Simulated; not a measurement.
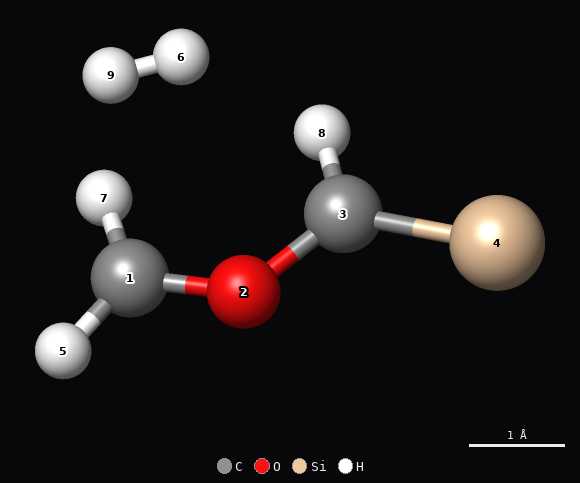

Starting structure of C2H5OSi (charge +1). Style: ball-and-stick. Shown at a tilt.



Theory: RKS PBE0-D4/def2-TZVP.

Input
```yaml
crystal:
  periodic: [false, false, false]
  atoms:
    - {symbol: C, position_ang: [-1.314630, 0.749564, 0.438066]}
    - {symbol: O, position_ang: [-0.347851, -0.062064, 0.635909]}
    - {symbol: C, position_ang: [0.488148, -0.583731, -0.312488]}
    - {symbol: Si, position_ang: [1.855994, -1.667431, 0.137483]}
    - {symbol: H, position_ang: [-1.862276, 1.064069, 1.341208]}
    - {symbol: H, position_ang: [1.122181, 2.219378, -0.382463]}
    - {symbol: H, position_ang: [-1.570667, 1.080762, -0.586378]}
    - {symbol: H, position_ang: [0.260543, -0.290651, -1.361008]}
    - {symbol: H, position_ang: [0.585111, 2.703243, -0.113377]}
basis:
  gaussian: {orbitals: def2-TZVP}
total_charge: 1
hamiltonian: {xc: pbe0, dispersion: d4}
relax: {f_tol: 0.005, max_steps: 200}
```

Run as
```bash
dft run in.yaml --threads 2 --pin off --events-out ev --progress --plain --max-ram 4352MiB
```

Q: Predict the outcome.

A: The largest move after the best rigid fit is that of H9, 0.055 Å. By element the largest moves are H 0.055 Å, Si 0.044 Å, C 0.029 Å, O 0.009 Å. Among the contacts that change: C3–Si4 1.802 → 1.766 Å, C1–O2 1.278 → 1.254 Å, H6–H9 0.771 → 0.749 Å, C1–H7 1.107 → 1.088 Å. The energy falls by 5.95 kJ/mol in 7 geometry steps. The largest force component goes from 0.87 to 0.0034 eV/Å.

Final geometry:

```xyz
9

C    -1.2917    0.7330    0.4337
O    -0.3485   -0.0651    0.6447
C     0.4817   -0.5901   -0.3101
Si    1.8151   -1.6651    0.1209
H    -1.8413    1.0583    1.3104
H     1.0857    2.2277   -0.3572
H    -1.5315    1.0523   -0.5787
H     0.2468   -0.2901   -1.3335
H     0.6002    2.7522   -0.1332
```

After the run, drawn alike:

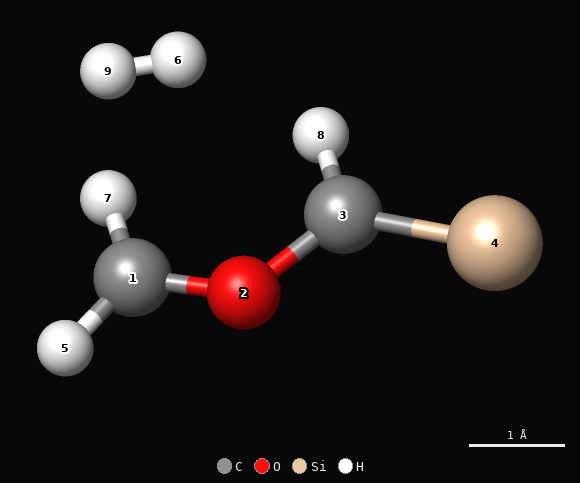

Limits of the set-up: the start holds two separate molecules, 2.7 Å apart at their closest, whose relative position is a soft coordinate.

Timing: the PBE0-D4/def2-TZVP run behind this (9 atoms in its input) took 31 s of wall time on 2 threads of Arm Neoverse V2. The host was shared with other jobs. The program was a development build.
